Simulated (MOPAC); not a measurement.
# CH3BrMgO (SMILES C[O][Mg][Br]) at PM6-D3

What is the vertical ionisation energy of CH3BrMgO at PM6-D3? 

The calculation is run with MOPAC 23.2.5.

2 further runs of the same task are left out: 2 set aside as unsound or not needed.

## 1. The molecule

CH3BrMgO: 7 atoms, total charge 0, spin state singlet. SMILES: `C[O][Mg][Br]`. The shape was relaxed beforehand at PM6-D3.

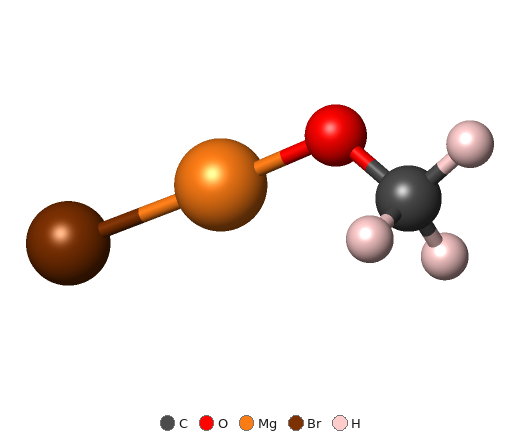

Viewed from a chosen angle; carbon dark grey, oxygen red, magnesium orange, bromine brown, hydrogen pink.

## 2. The harmonic vibrations at PM6-D3

Input file mol.mop:

```
PM6-D3 FORCE THERMO AUX(PRECISION=6) THREADS=1
CH3BrMgO

C      0.757638 1     0.639889 1     0.012340 1
O     -0.536206 1     0.246637 1     0.329011 1
Mg    -1.230531 1    -1.314368 1    -0.114510 1
Br    -2.213281 1    -3.339671 1    -0.657258 1
H      0.890357 1     0.674482 1    -1.077934 1
H      0.881584 1     1.651204 1     0.432678 1
H      1.487751 1    -0.042304 1     0.469495 1
```

On the command line:

```bash
$ mopac mol.mop
```

mol.out:

```text
MOPAC v23.2.5
PM6-D3 CALCULATION RESULTS
[...]
           Empirical Formula: C H3 O Mg Br  =     7 atoms
      MOLECULAR POINT GROUP   :   Cs
[...]
 DIPOLE           X         Y         Z       TOTAL
 POINT-CHG.    -1.890     0.421    -0.002     1.936
 HYBRID         0.254     0.001    -0.000     0.254
 SUM           -1.636     0.422    -0.002     1.690
          GRADIENT NORM =   0.06507
[...]
          ZERO POINT ENERGY      24.224 KCAL/MOL
[...]
 FREQUENCY            71.44         C 1 -- O 2         +23.4% (690.5%)      0.1%
[...]
 FREQUENCY            96.93         C 1 -- H 6         +30.5% (424.0%)      0.0%
[...]
 FREQUENCY          1355.83         C 1 -- H 5         +31.5% ( 54.2%)      0.6%
[...]
 FREQUENCY          2657.91         C 1 -- H 7         +48.7% ( 72.1%)     97.8%
[...]
 FREQUENCY          2664.44         C 1 -- H 6         +55.3% ( 76.8%)     99.5%
[...]
 FREQUENCY          2740.98         C 1 -- H 6         +44.1% ( 64.0%)     97.6%
[...]
   TEMP. (K)   PARTITION FUNCTION   H.O.F.    ENTHALPY  HEAT CAPACITY ENTROPY
                                   KCAL/MOL   CAL/MOLE    CAL/K/MOL  CAL/K/MOL
 298.00  VIB.     0.3788D+02                  2084.3162    11.2663    14.2168
         ROT.     0.1354D+06                   888.2803     2.9808    26.4611
         INT.     0.5128D+07                  2972.5965    14.2471    40.6779
         TRA.     0.1521D+28                  1480.4672     4.9680    40.6157
         TOT.                      -95.209    4453.0637    19.2151    81.2936
 200.00  VIB.     0.1091D+02                  1090.1782     9.0733    10.2004
         ROT.     0.7443D+05                   596.1613     2.9808    25.2724
[...]
           FORCE CONSTANT IN CARTESIAN COORDINATES (Millidynes/A)
    ATOM   CHEMICAL       X               Y               Z
   NUMBER   SYMBOL  FORCE CONSTANT  FORCE CONSTANT  FORCE CONSTANT
      1       C        7.294004        6.099151        6.064310
      2       O        7.631218        2.343068        0.562193
      3      Mg        2.110600        3.440604        0.149310
      4      Br        0.742317        1.368950        0.027086
      5       H        1.243375        1.232257        2.866163
      6       H        1.095172        3.737560        0.535179
      7       H        1.242549        1.229400        2.869847
[...]
 * JOB ENDED NORMALLY *
[...]
```

Run time: 0.12 s. Hardware: 1 thread of Intel Xeon Platinum 8375C at 2.90GHz (Ice Lake), shared host.

## 3. The doublet cation: a single-point energy at PM6-D3

Input file input.mop:

```
PM6-D3 CHARGE=1 UHF DOUBLET DISP 1SCF AUX(PRECISION=6) T=10M THREADS=1
CH3BrMgO

C 0.757638 1 0.639889 1 0.012340 1
O -0.536206 1 0.246637 1 0.329011 1
Mg -1.230531 1 -1.314368 1 -0.114510 1
Br -2.213281 1 -3.339671 1 -0.657258 1
H 0.890357 1 0.674482 1 -1.077934 1
H 0.881584 1 1.651204 1 0.432678 1
H 1.487751 1 -0.042304 1 0.469495 1
```

On the command line:

```bash
$ mopac input.mop
```

input.out:

```text
MOPAC v23.2.5
PM6-D3 CALCULATION RESULTS
[...]
           Empirical Formula: C H3 O Mg Br  =     7 atoms
      MOLECULAR POINT GROUP   :   Cs
[...]
     SCF FIELD WAS ACHIEVED
[...]
                              SUM =        124.33581 KCAL/MOL = FINAL HEAT OF FORMATION
          TOTAL ENERGY            =       -699.07196 EV
          ELECTRONIC ENERGY       =      -1632.52094 EV
          CORE-CORE REPULSION     =        933.44898 EV
          COSMO AREA              =        122.75 SQUARE ANGSTROMS
          COSMO VOLUME            =        104.70 CUBIC ANGSTROMS
          IONIZATION POTENTIAL    =         14.550835 EV
          ALPHA SOMO LUMO (EV)    =        -14.551 -6.051
          BETA  SOMO LUMO (EV)    =        -14.557 -8.860
          NO. OF ALPHA ELECTRONS  =         11
          NO. OF BETA  ELECTRONS  =         10
          MOLECULAR WEIGHT        =        135.2431         POINT GROUP:  Cs
[...]
                             CARTESIAN COORDINATES
   1    C        0.757638000     0.639889000     0.012340000
   2    O       -0.536206000     0.246637000     0.329011000
   3   Mg       -1.230531000    -1.314368000    -0.114510000
   4   Br       -2.213281000    -3.339671000    -0.657258000
   5    H        0.890357000     0.674482000    -1.077934000
   6    H        0.881584000     1.651204000     0.432678000
   7    H        1.487751000    -0.042304000     0.469495000
           Empirical Formula: C H3 O Mg Br  =     7 atoms
      MOLECULAR POINT GROUP   :   Cs
[...]
              NET ATOMIC CHARGES AND DIPOLE CONTRIBUTIONS
  ATOM NO.   TYPE          CHARGE      No. of ELECS.   s-Pop       p-Pop       d-Pop
    1          C          -0.272498        4.2725     1.11624     3.15625
    2          O          -0.091999        6.0920     1.81328     4.27872
    3         Mg           0.821784        1.1782     0.84918     0.32903
    4         Br          -0.167755        7.1678     1.97844     5.18768     0.00164
    5          H           0.244770        0.7552     0.75523
    6          H           0.223413        0.7766     0.77659
    7          H           0.242285        0.7577     0.75772
 DIPOLE           X         Y         Z       TOTAL
 POINT-CHG.     7.104     9.189     1.438    11.703
 HYBRID        -0.136     0.204     0.146     0.285
 SUM            6.968     9.393     1.584    11.802
[...]
                    (S**2)  =    0.765821
[...]
 * JOB ENDED NORMALLY *
[...]
```

It took 0.06 s on 1 thread of Intel Xeon Platinum 8375C at 2.90GHz (Ice Lake), shared host.

## 4. Results

At PM6-D3:

| quantity | value |
| --- | --- |
| run 2, PM6-D3: heat of formation | -95.2 kcal/mol |
| run 2, PM6-D3: lowest harmonic wavenumber | 71 cm⁻¹ |
| run 2, PM6-D3: highest harmonic wavenumber | 2741 cm⁻¹ |
| run 2, PM6-D3: zero-point energy | 101.4 kJ/mol |
| doublet cation: total energy | -25.69042 Eh |
| doublet cation: HOMO energy (over α and β) | -14.55 eV |
| doublet cation: LUMO energy (over α and β) | -8.86 eV |
| doublet cation: dispersion energy | -4.69 kJ/mol |
| doublet cation: heat of formation | 124.3 kcal/mol |
| doublet cation: ⟨S²⟩ | 0.766 |
| vertical ionisation energy (to the doublet cation) | 9.520 eV |

In words: Removing an electron at fixed nuclei costs 9.52 eV (919 kJ/mol). All 15 modes (run 2, PM6-D3) are real, so the shape is a minimum at this level.
